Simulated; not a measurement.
**Molecular dynamics of CuSi16 (part 3 of 3)**

The same run, continued: CuSi16 (defect cell, 17 atoms in the cell); DFT LDA, scalar-relativistic, plane waves, PAW, PAW set soft_1, spin-polarised; cutoff 420 eV, 2×2×2 k-mesh, Fermi–Dirac smearing of 0.02 eV, collinear spins. It belongs to a series of runs on one base structure; here: dynamics from the start.

Geometry of the input (Å; fractional positions):
```
0.0000  5.4300  5.4300
5.4300  0.0000  5.4300
5.4300  5.4300  0.0000
Si -0.0004  0.0002  0.0010
Si 0.1240  0.1251  0.1263
Si -0.0006  0.0002  0.5007
Si 0.1246  0.1238  0.6265
Si -0.0005  0.4997  0.0010
Si 0.1254  0.6256  0.1238
Si -0.0012  0.5003  0.5008
Si 0.1242  0.6256  0.6265
Si 0.4986  0.0003  0.0011
Si 0.6250  0.1252  0.1243
Si 0.5012  -0.0045  0.5019
Si 0.6247  0.1242  0.6265
Si 0.5027  0.5030  -0.0085
Si 0.6249  0.6257  0.1241
Si 0.5005  0.5009  0.5013
Si 0.6273  0.6248  0.6218
Cu 0.3821  0.3744  0.3650
```

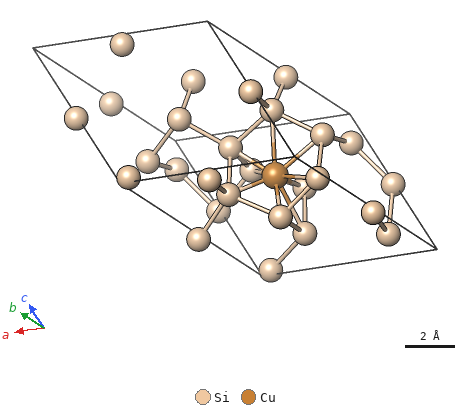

*The geometry at step 191 of the log (ball-and-stick view of the cell of the calculation, seen at an oblique angle).*

### Trajectory as extended XYZ, continued
```
17
Lattice="0.0000 5.4300 5.4300 5.4300 0.0000 5.4300 5.4300 5.4300 0.0000" Properties=species:S:1:pos:R:3:forces:R:3 step=55 time_fs=110.0 energy=-16289.55086 temperature=758.1
Si   -0.0412   -0.0642    0.1867   -0.6284   0.4280   0.9494
Si    1.2721    1.2032    1.7001    0.7474  -0.2592  -0.3122
Si    2.9080    2.3485    0.3505   -0.7284   0.0321  -0.3481
Si    3.9922    4.0173    1.5263    0.4513   0.0564   0.4879
Si    2.8435   -0.2354    2.8452   -0.5910  -0.2087  -0.3286
Si    3.8631    1.2007    4.3590    0.4534  -0.0951  -0.1297
Si    5.3202    2.3754    2.9570   -0.1147   0.8826  -0.5709
Si    7.1402    3.4382    4.0493   -0.1391   0.6157   0.0033
Si   -0.0338    2.8302    2.7767   -0.0322   0.3284  -1.0328
Si    1.1952    4.2533    4.0983    1.2782   0.1007  -0.8318
Si    2.4959    5.7201    2.5182    0.0077  -1.1995   0.6249
Si    3.9937    6.8741    3.9123    0.0762  -0.6375   0.7921
Si    2.6470    2.8888    5.3698    0.4893   0.6174   0.7998
Si    4.3613    4.3619    6.6636   -0.2668  -0.8142  -0.5807
Si    5.9461    5.3776    4.8656   -1.2243  -0.3557   0.4170
Si    6.5585    6.8949    6.5445   -0.0029   0.5221  -0.1236
Cu    3.9417    4.4162    3.9226    0.2244  -0.0134   0.1840
17
Lattice="0.0000 5.4300 5.4300 5.4300 0.0000 5.4300 5.4300 5.4300 0.0000" Properties=species:S:1:pos:R:3:forces:R:3 step=82 time_fs=164.0 energy=-16289.37562 temperature=829.7
Si   -0.1854   -0.0922    0.4190    1.3630   0.0898  -0.4855
Si    1.6396    1.0977    1.5456   -1.9563   0.1924  -0.2535
Si    2.6903    2.4831    0.0949    1.0742   0.2363  -1.0891
Si    3.8909    3.8710    1.5816   -0.9752   0.6868  -0.6375
Si    2.9426   -0.3113    2.7271    0.8019   0.6020   1.2193
Si    4.1581    1.2729    4.3221   -1.3224  -0.3803  -0.3367
Si    5.3152    2.6187    2.8728    1.2147  -0.4067  -0.4350
Si    6.9081    3.8758    4.0264   -0.5346   0.0832   0.9610
Si    0.2288    2.7023    2.6727   -0.6056  -0.5424  -0.6111
Si    1.1557    4.1883    4.1534    0.3891   0.8251   0.2759
Si    2.3702    5.6253    2.5636    1.2236  -1.2166   1.4680
Si    4.2145    6.7820    3.9272   -1.0820   0.9944   0.5160
Si    2.6917    2.8886    5.4225   -0.8363  -1.4543  -2.5612
Si    4.1408    3.9357    6.5635    2.0131   0.4542   2.5295
Si    5.4858    5.3157    5.4079    1.0872   0.2816  -1.0684
Si    6.7314    6.9161    6.5308   -1.4262   0.4738   0.6496
Cu    3.9786    4.5553    3.8749   -0.4282  -0.9194  -0.1412
17
Lattice="0.0000 5.4300 5.4300 5.4300 0.0000 5.4300 5.4300 5.4300 0.0000" Properties=species:S:1:pos:R:3:forces:R:3 step=109 time_fs=218.0 energy=-16289.50720 temperature=1053.0
Si   -0.1155   -0.1134    0.2271    1.2493  -0.0284  -0.6043
Si    1.6618    1.1454    1.2636   -0.4935  -0.2410   0.2691
Si    2.5426    2.7720   -0.2448    0.9474  -0.8188   1.0135
Si    3.7543    4.0599    1.3428   -0.1187  -0.0671   0.5412
Si    2.8716   -0.1349    2.8937    0.4654  -0.4892  -1.4506
Si    4.3451    1.1958    4.0332   -0.2433   0.4776  -0.0436
Si    5.3864    2.9102    2.7455    0.1631  -0.4290  -0.2111
Si    6.6994    4.3669    4.2261   -0.9910  -0.1625  -0.2821
Si    0.3157    2.3676    2.7379   -0.2498   0.6827  -0.0732
Si    1.2879    4.1123    4.0337   -0.9053  -1.0506   1.1489
Si    2.4665    5.5542    2.8162    0.5883   0.6087  -1.6327
Si    4.0865    6.7795    4.0281   -0.1050   0.1314   0.5368
Si    2.7615    2.5473    5.0776    0.0868   0.3334   2.0407
Si    4.2177    3.6722    6.9852   -1.2117   0.6744  -0.7962
Si    5.1953    5.4691    5.7346    0.3727  -0.0076   0.0843
Si    6.6866    6.9507    6.8338    0.4914   0.2330  -0.9411
Cu    4.0737    4.3409    3.9177   -0.0460   0.1528   0.4004
17
Lattice="0.0000 5.4300 5.4300 5.4300 0.0000 5.4300 5.4300 5.4300 0.0000" Properties=species:S:1:pos:R:3:forces:R:3 step=136 time_fs=272.0 energy=-16289.03080 temperature=944.5
Si    0.2867   -0.2121   -0.2456   -2.1369   1.0881   0.2878
Si    1.3406    1.2242    1.2026    0.7217   0.5059   0.1910
Si    2.5789    2.9022   -0.0303   -1.2422   0.1360   0.0843
Si    3.9641    4.2856    1.2255    1.4096  -0.4863  -0.9222
Si    2.7458   -0.0465    2.6605   -1.5602  -0.1120   0.3849
Si    4.2357    1.3067    3.7531    1.5940  -0.3588   0.3810
Si    5.4995    2.9732    2.4483   -1.7265   1.3890   2.0117
Si    6.4519    4.4648    4.2377    1.6449  -0.7539  -0.4396
Si   -0.0365    2.4178    2.7121    1.7120  -0.7934   1.5908
Si    1.5637    3.7206    4.1041    0.0472  -0.1204  -1.5435
Si    2.6719    5.4343    2.6821   -0.8929   0.7938   0.6694
Si    3.9216    6.8288    4.2745    0.0120  -0.3206  -0.9117
Si    3.0093    2.3865    5.3935   -0.2724   0.3583   0.1357
Si    4.0143    3.7249    7.0636   -0.7436   1.4920  -1.4021
Si    5.1207    5.6309    5.9144   -0.3551  -1.1057  -0.7494
Si    6.6814    7.0611    6.6737    1.9757  -1.7843   0.1819
Cu    4.1238    4.1429    4.2114   -0.1873   0.0723   0.0498
17
Lattice="0.0000 5.4300 5.4300 5.4300 0.0000 5.4300 5.4300 5.4300 0.0000" Properties=species:S:1:pos:R:3:forces:R:3 step=164 time_fs=328.0 energy=-16288.88391 temperature=976.6
Si    0.3475   -0.0059   -0.6274   -0.5307  -0.4541   0.9568
Si    1.0366    1.4247    1.1900   -0.3457  -0.1736   0.1185
Si    2.5176    2.9120    0.2731    0.3716   0.2049  -1.2153
Si    4.2018    4.3717    1.0241    1.3594  -1.0078  -0.2695
Si    2.3865    0.2143    2.6136    0.3310  -0.9911   0.1360
Si    4.2647    1.2294    3.5216   -1.0242  -0.0778   1.5465
Si    5.4731    2.8988    2.6401    0.2129   0.6047  -1.6127
Si    6.6652    4.1809    4.1563    0.1177   0.6047   0.2859
Si   -0.1227    2.5683    2.8969   -1.5950   0.5372  -0.9721
Si    1.6781    3.7130    3.7569    0.0053  -0.2949   1.2751
Si    2.9155    5.3095    2.6196   -0.0975   0.0107   0.6006
Si    3.6538    6.7753    4.2572    1.5897   0.5217   0.2957
Si    2.9942    2.3080    5.4590   -0.3837  -0.1358  -0.2050
Si    3.8948    4.2015    6.9518    0.9122  -1.0931   0.0949
Si    5.3529    5.6170    5.5536   -0.3848   0.1881   0.4718
Si    6.9041    6.6541    6.9594   -0.7465   1.2978  -0.8664
Cu    4.0734    4.0237    4.5756    0.2084   0.2584  -0.6408
17
Lattice="0.0000 5.4300 5.4300 5.4300 0.0000 5.4300 5.4300 5.4300 0.0000" Properties=species:S:1:pos:R:3:forces:R:3 step=191 time_fs=382.0 energy=-16288.50969 temperature=909.7
Si    0.1333    0.0269   -0.4406    1.4025   0.1564   0.0151
Si    0.8955    1.5738    1.2668    1.1723  -0.8345  -0.8589
Si    2.5997    2.7892    0.0057    0.3079   0.1653   0.5829
Si    4.5210    4.0240    0.8790   -2.3843  -0.3700   1.6529
Si    2.2387    0.0217    2.4757    1.3290   1.8568  -0.1351
Si    4.0300    1.3637    3.9756   -0.6676  -0.6528  -1.8884
Si    5.4286    2.8266    2.6512    0.4550  -1.0093  -0.1434
Si    6.7696    4.1457    4.0334   -1.0415  -0.1380   1.0070
Si   -0.4280    2.7603    2.7035    1.4112   2.3370  -1.3195
Si    1.5308    3.6866    3.9657   -0.9316   1.1926  -0.7667
Si    3.0619    5.2934    2.7702    0.6815  -1.2346  -0.2139
Si    4.0737    6.9402    4.1792   -1.3237  -1.5443   1.0625
Si    2.7300    2.4101    5.4959   -0.0720   0.8706   0.3269
Si    3.8764    4.3708    6.6583   -0.3057  -0.8601   2.4783
Si    5.4791    5.6421    5.5191    0.8542   0.3632   0.0455
Si    7.0453    6.6473    7.0432   -1.4399   0.1948   0.3694
Cu    4.1522    3.9575    4.6038    0.5527  -0.4931  -2.2147
17
Lattice="0.0000 5.4300 5.4300 5.4300 0.0000 5.4300 5.4300 5.4300 0.0000" Properties=species:S:1:pos:R:3:forces:R:3 step=218 time_fs=436.0 energy=-16289.42670 temperature=1521.9
Si   -0.1697    0.0302   -0.0088   -0.8123  -0.0553   0.2991
Si    1.2710    1.5368    1.0329   -0.8469  -0.0070   0.8836
Si    2.7044    2.7168   -0.2571    0.5936   0.2989  -0.6604
Si    4.0768    3.7521    1.3860    0.2590   0.5959  -1.8729
Si    2.4131    0.3305    2.6742   -0.0316  -1.0352  -0.4293
Si    3.7535    1.4025    4.1623    0.6767   0.5649   0.4442
Si    5.3812    2.3693    2.6184   -0.6047   0.6761   1.7848
Si    6.6549    4.2560    4.0638    0.9477  -0.6584  -0.4548
Si   -0.0818    2.9587    2.3791    0.7989  -0.6692   1.7176
Si    1.2649    4.3623    4.0315   -1.6449  -2.3293   0.2682
Si    2.9727    5.0391    2.8646    0.7211   1.7619  -0.2396
Si    4.2727    6.7436    3.9428   -0.0118   0.8827  -0.1283
Si    2.4092    2.8866    5.6080    0.2506  -0.3380  -0.5548
Si    3.8428    4.3117    6.8115   -0.1543   0.8276  -0.4719
Si    5.5409    5.6003    5.6030   -0.5388  -0.0761   0.0629
Si    7.0274    6.5991    7.2016    0.7071   0.0067  -1.4708
Cu    4.4403    3.7926    4.1920   -0.3093  -0.4464   0.8224
17
Lattice="0.0000 5.4300 5.4300 5.4300 0.0000 5.4300 5.4300 5.4300 0.0000" Properties=species:S:1:pos:R:3:forces:R:3 step=245 time_fs=490.0 energy=-16287.96276 temperature=941.1
Si   -0.5158    0.1663    0.4801   -0.0335  -0.6952  -0.6379
Si    1.3651    1.4443    1.0212    0.3268   0.7481   0.9433
Si    2.8464    2.6216   -0.5078   -0.4559  -0.1405   1.4929
Si    3.7862    3.6633    1.3835    0.8422   0.2124   1.0122
Si    2.6790    0.3020    2.6741   -0.5245  -0.5398   0.2347
Si    3.6121    1.4951    4.4853    0.1778   0.0048  -0.7464
Si    5.3451    2.0615    2.7146   -0.6836   1.0673  -0.1862
Si    6.8416    4.1087    4.0169    0.1689   0.6874  -1.3398
Si    0.1787    3.0602    2.5453   -0.0492  -2.0281  -0.8486
Si    0.7010    4.3035    4.3059    1.2162   1.8623  -0.0165
Si    2.8049    5.3859    2.8863   -0.8270  -0.6229  -0.5998
Si    4.4596    6.8239    3.8440   -0.6868   0.4929  -1.2201
Si    2.2942    3.2247    5.4951    1.1509  -0.5660   0.2483
Si    4.0065    4.2093    6.8397   -0.4316   1.3089  -0.6294
Si    5.4511    5.5744    5.4023    0.1963  -1.2258   0.4907
Si    6.9537    6.7935    6.5992    0.6816  -0.5222   1.4630
Cu    4.6720    3.6413    4.1602   -1.0685  -0.0434   0.3397
17
Lattice="0.0000 5.4300 5.4300 5.4300 0.0000 5.4300 5.4300 5.4300 0.0000" Properties=species:S:1:pos:R:3:forces:R:3 step=273 time_fs=546.0 energy=-16288.51883 temperature=1344.6
Si   -0.5257    0.1764    0.5881    1.0205  -0.4870  -0.5287
Si    1.3356    1.4262    1.4301   -0.2332   0.7844  -1.0272
Si    2.8097    2.7155   -0.1214   -0.5980  -1.0155   0.0232
Si    3.7657    3.7590    1.7913   -0.1811   1.2019  -1.5054
Si    2.7034    0.0139    2.5537    0.9478   0.6039   0.8119
Si    3.7305    1.4554    4.4449   -0.4895  -1.5292  -1.2120
Si    5.2415    2.2527    2.6616    0.9667  -0.7891  -0.1994
Si    6.9455    3.7442    3.5812   -0.3613   0.1956   1.2813
Si    0.0806    2.9305    2.7154   -0.4603   0.7895  -0.3125
Si    1.0458    4.6497    4.1554   -2.1785  -1.9489   2.4812
Si    2.3856    5.4532    2.7123    2.3994   0.6429  -0.9367
Si    4.0674    6.7693    3.7175    0.3554   0.5128   1.1295
Si    2.5726    3.2627    5.4276   -0.8938  -0.1032   0.5151
Si    4.3309    4.4360    6.5844   -0.1394  -0.7684   1.1166
Si    5.6869    5.5009    5.0208    0.0941   0.3118  -0.7592
Si    6.9024    6.8034    6.5816   -0.5484   0.9800  -0.9617
Cu    4.5531    3.5923    4.3111    0.2994   0.6185   0.0839
17
Lattice="0.0000 5.4300 5.4300 5.4300 0.0000 5.4300 5.4300 5.4300 0.0000" Properties=species:S:1:pos:R:3:forces:R:3 step=300 time_fs=600.0 energy=-16287.75745 temperature=1118.2
Si   -0.0670    0.1126    0.1831   -0.6079  -0.1955   1.7653
Si    1.1217    1.6245    1.7181   -0.8131  -2.3253   0.5401
Si    2.5021    2.5660    0.2718    0.9311   1.2343  -1.0685
Si    3.8656    4.0314    1.4392    0.2028   1.0717   0.6709
Si    2.7312   -0.1977    2.5100   -0.4164   0.7056   0.2641
Si    4.0162    1.0619    4.0751   -0.8086   0.9628  -0.0654
Si    5.2500    2.3522    2.5884    0.3399   0.7379  -0.7366
Si    6.9065    3.6537    3.8381    0.0765  -0.9289  -0.4676
Si   -0.3270    3.0584    2.9252    0.6648  -0.2822  -0.0023
Si    1.1285    4.2158    4.2728    1.6213   1.0411  -1.2188
Si    2.3918    5.7517    2.5793    0.6927  -1.4518   0.9670
Si    3.9361    6.9718    4.1989   -0.6937  -1.3196  -1.3014
Si    2.7675    3.1499    5.6041   -1.7808  -1.1502   0.4016
Si    4.5260    4.4841    6.6587   -0.3147   0.6055  -0.5765
Si    5.9391    5.6355    4.4308   -1.3016   0.8123   0.9768
Si    6.6623    6.8942    6.2879    0.6661  -0.0153   0.7167
Cu    4.4328    3.5846    4.4272    1.5418   0.4973  -0.8653
```

### Results in brief

```json
{"quantity": "outcome", "value": "finished"}
{"quantity": "mean temperature over the second half", "value": "1124 K"}
{"quantity": "trajectory", "value": "300 steps, 600 fs"}
{"quantity": "ensemble", "value": "nvt_nose_hoover"}
{"quantity": "temperature in the input", "value": "1500.0 K"}
{"quantity": "time step", "value": "2 fs"}
{"quantity": "electrons treated", "value": "83"}
{"quantity": "potential energy (free energy of the electrons) (last step)", "value": "−16287.7575 eV"}
{"quantity": "Fermi energy (last step)", "value": "6.956 eV"}
{"quantity": "net moment of the cell (last step)", "value": "0.00 μB"}
{"quantity": "integrated absolute moment (last step)", "value": "0.00 μB"}
{"quantity": "largest force (length of the vector) (last step)", "value": "2.522 eV/Å"}
{"quantity": "hardware", "value": "2 threads of Arm Neoverse V2, 24 GiB of memory available, shared host"}
{"quantity": "wall time", "value": "18 min (CPU time 35 min)"}
{"quantity": "peak memory", "value": "0.67 GiB"}
```

### Notes

The program warns: spin is on but no starting moments are given; the PAW datasets were made with another functional. The input asks for low accuracy. The k-point mesh may be coarse for a cell of this size, so the results may not be converged.
